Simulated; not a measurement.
The calculation's input:

```
crystal:
  periodic: [false, false, false]
  atoms:
    - {symbol: In, position_ang: [-0.319816, 0.276394, 0.578251]}
    - {symbol: O, position_ang: [0.750991, -0.190042, -1.699133]}
    - {symbol: C, position_ang: [0.592061, 2.008384, 0.116716]}
    - {symbol: H, position_ang: [1.155710, 0.654387, -1.383766]}
    - {symbol: C, position_ang: [-0.795940, -1.720244, 1.113019]}
    - {symbol: H, position_ang: [0.414907, -0.035438, -2.586128]}
    - {symbol: H, position_ang: [0.076030, 2.540320, -0.689855]}
    - {symbol: H, position_ang: [0.773436, 2.677472, 0.958771]}
    - {symbol: H, position_ang: [-1.126882, -1.775313, 2.150312]}
    - {symbol: H, position_ang: [0.078985, -2.356269, 0.973636]}
    - {symbol: H, position_ang: [-1.599383, -2.079851, 0.468178]}
basis:
  gaussian: {orbitals: def2-TZVPP}
hamiltonian: {xc: pbe0, dispersion: d4}
output: {orbitals: {seedname: orbitals}}
```

Run with:

```sh
dft run in.yaml --threads 8 --pin off --events-out ev --progress --plain --max-ram 19148MiB
```

The product side of a reaction path; geometry: PBE0-D4/def2-TZVP; a saddle point, not a minimum; core potentials replace the inner electrons of In.

Computed with an electronic-structure code, RKS PBE0-D4/def2-TZVPP.

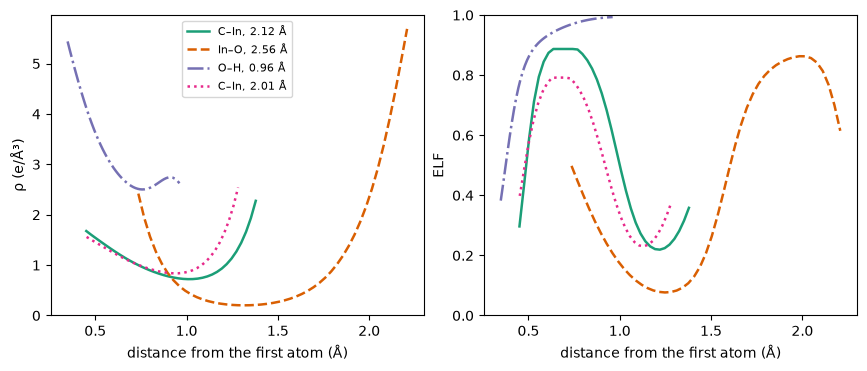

C₂H₅In···H₂O. Electron density and electron localisation function along straight lines between neighbouring atoms. The curves leave out the atomic cores.

Q: What can be read from the curves?

A: C–In (2.12 Å): ρ at the midpoint is about 0.73 e/Å³; the ELF peaks at about 0.90 in the valence shell of C, 0.6 Å from its nucleus, and drops to about 0.20 between the two atoms.
In1···O2 (2.56 Å): the density falls to about 0.2 e/Å³ on the way; the ELF dips to about 0.10 between them.
O–H (0.96 Å): ρ at the midpoint is about 3.8 e/Å³; the ELF climbs to about 1 towards the hydrogen, as it does in any bond to H: an ordinary covalent bond to hydrogen.
C–In (2.01 Å): the density is about 0.87 e/Å³ at the midpoint; the ELF peaks at about 0.80 in the valence shell of C, 0.7 Å from its nucleus, and drops to about 0.25 between the two atoms.

Time and hardware: the PBE0-D4/def2-TZVPP run behind this (11 atoms in its input) took 2.6 s of wall time on 8 threads of Arm Neoverse N1. The host was shared, and the program was a development build.
